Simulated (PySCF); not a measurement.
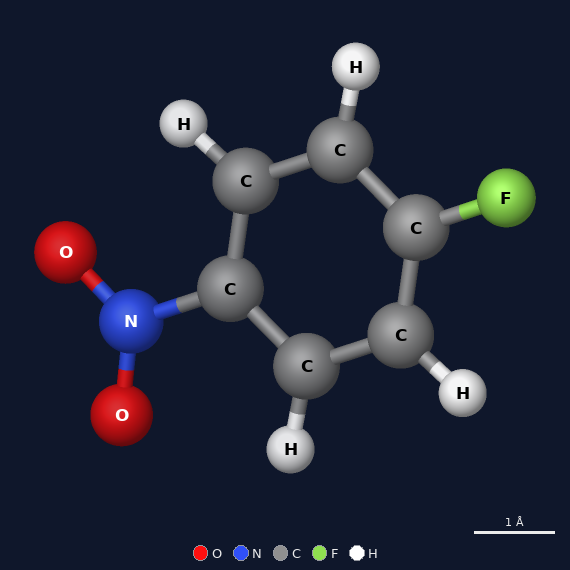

Rendered structure (ball-and-stick style).

Count the atoms of each element.

Answer. C6H4FNO2, 14 atoms: 6 carbon, 4 hydrogen, 1 fluorine, 1 nitrogen and 2 oxygen.

Name functional groups in it.

Answer. Among them: C–F bond.

What is its SMILES?

Answer. O=[N+]([O-])c1ccc(F)cc1

The parts below concern this one geometry. Atoms keep their numbers from picture to picture. The computed structure is the end point of a PBE0-D3(BJ)/def2-SVP optimisation. No frequency run is at hand to confirm it as a minimum.

Shape

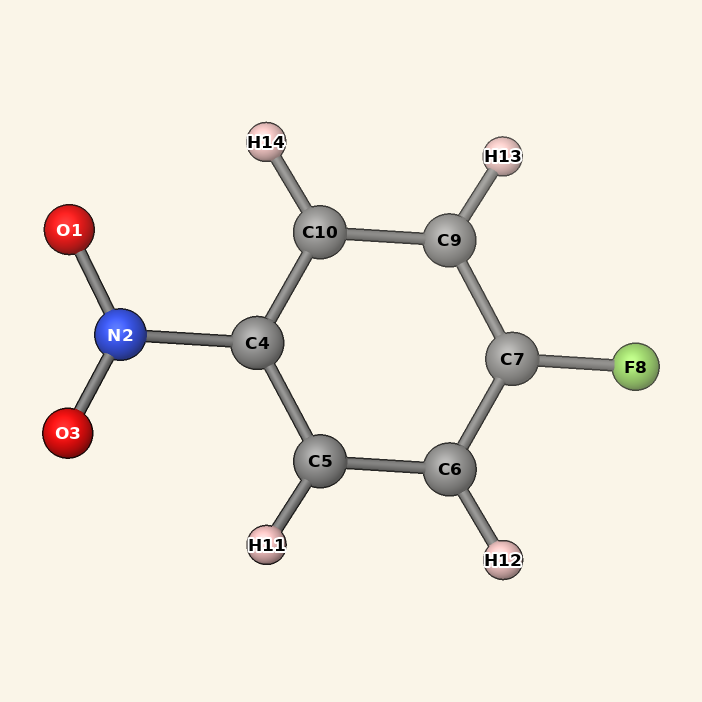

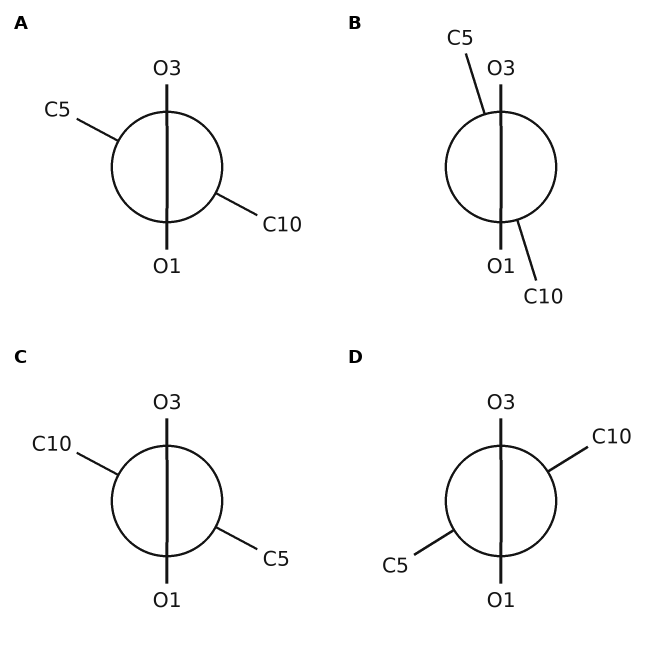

Depth is shown by fading: the farther an atom, the more it takes the colour of the background. Bonds that would overlap in a projection are set slightly apart. No frequency run is at hand to confirm it as a minimum.

Which Newman projection shows the view along N2–C4, with N2 in front?

Answer. B. The torsion angle O1–N2–C4–C5 is 178°, antiperiplanar (anti).

Dipole moment

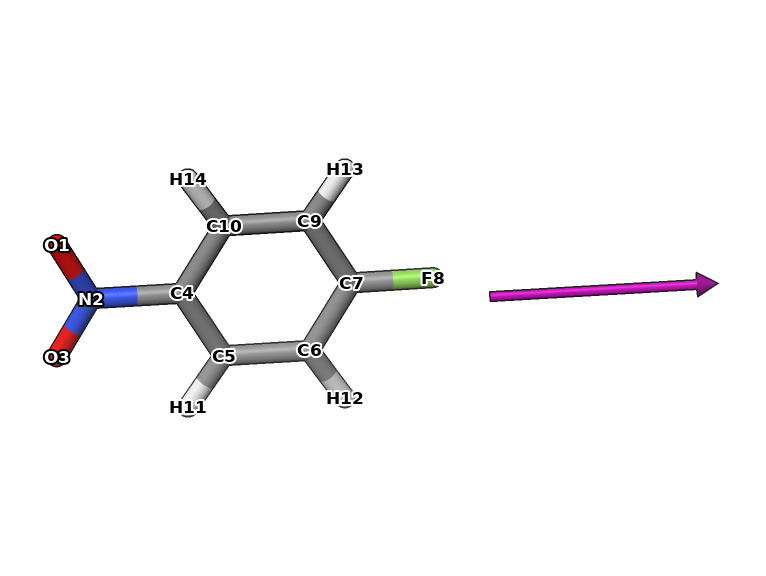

The arrow beside the molecule shows the direction of the dipole moment, from the negative to the positive end (its length means nothing). No frequency run is at hand to confirm it as a minimum. Properties computed with PBE0/pcSseg-1 in dimethylsulfoxide (IEF-PCM) (PySCF 2.14.0).

How large is the dipole moment?

Answer. 4.08 D; it points from the side of O1, O3 to the side of F8 (the outermost atoms at the two ends).

Charges

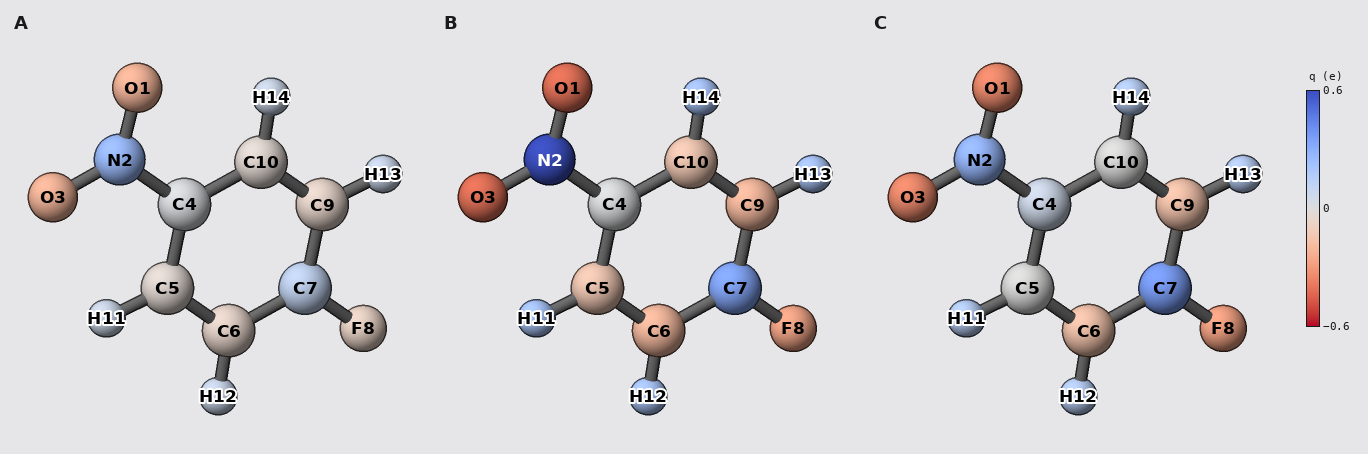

Atomic charges of one calculation by 3 schemes, on one colour scale. No frequency run is at hand to confirm it as a minimum. Method: PBE0/pcSseg-1 in chloroform (IEF-PCM) (PySCF 2.14.0).

The schemes are Hirshfeld, IAO, Mulliken. Which panel shows which?

Answer. A Hirshfeld, B IAO, C Mulliken.

List the charges (e), one line for each set of equivalent atoms.

```csv
atom,Hirshfeld,IAO,Mulliken
"O1, O3",−0.20,−0.40,−0.33
N2,0.24,0.58,0.26
C4,0.01,0.01,0.06
"C5, C10",−0.03,−0.12,0.00
"C6, C9",−0.05,−0.19,−0.15
C7,0.11,0.32,0.36
F8,−0.07,−0.25,−0.26
"H11, H14",0.06,0.20,0.14
"H12, H13",0.07,0.19,0.14
```

NMR shielding

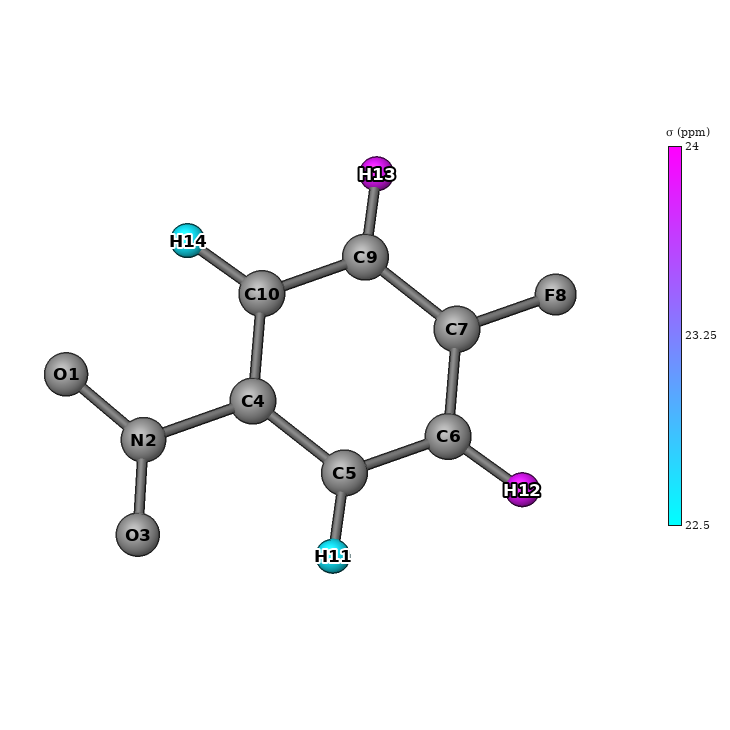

Atoms are coloured by their isotropic NMR shieldings (H only, the others grey). No frequency run is at hand to confirm it as a minimum. Properties computed with GIAO ωB97X-D/pcSseg-1 NMR shielding, non-relativistic, IEF-PCM chloroform (PySCF 2.14.0).

List the isotropic NMR shieldings of the H atoms.

```json
{"atom": "H11", "σ (ppm)": "22.63"}
{"atom": "H12", "σ (ppm)": "23.85"}
{"atom": "H13", "σ (ppm)": "23.85"}
{"atom": "H14", "σ (ppm)": "22.62"}
```

Mulliken values depend strongly on the basis set and can even reverse the polarity of a bond.

Wall time of the runs with 14 atoms in the input: PBE0/pcSseg-1 NMR shielding (2 runs), 22 to 25 s each; wB97X-D/pcSseg-1 NMR shielding, 31 s; PBE0-D3(BJ)/def2-SVP geometry optimisation, 1.7 min. They ran on one thread of Arm Neoverse V1. The times give a sense of scale, and aren't a controlled comparison. The hosts were shared with other jobs.
